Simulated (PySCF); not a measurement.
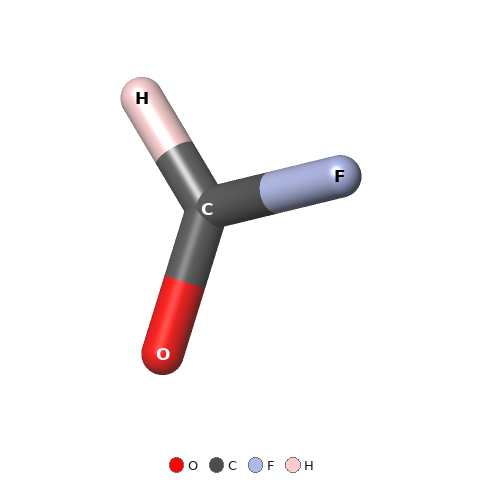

Geometry: a frame of a GFN2-xTB molecular-dynamics simulation, not a minimum. Level of theory: PBE0/def2-SVPD, gas phase (PySCF 2.14.0). Excitations: vertical, linear response.

Computed properties:

The species is CHFO (`O=CF`).
- dipole moment: 2.47 D
- HOMO energy (Kohn–Sham orbital): −9.72 eV
- LUMO energy (Kohn–Sham orbital): −1.91 eV
- HOMO–LUMO gap: 7.81 eV
- mean static polarisability: 18.3 bohr³
- lowest vertical singlet excitation: 5.26 eV
- its oscillator strength: 0.001
- brightest of the 5 lowest singlets: 8.34 eV
- its oscillator strength: 0.05

The TDDFT PBE0/def2-SVPD run behind this (4 atoms in its input) took 6.5 s (wall time) on one thread of Intel Xeon at 2.5 GHz, with a peak memory of 0.32 GiB. The host was shared, so the time is rough.
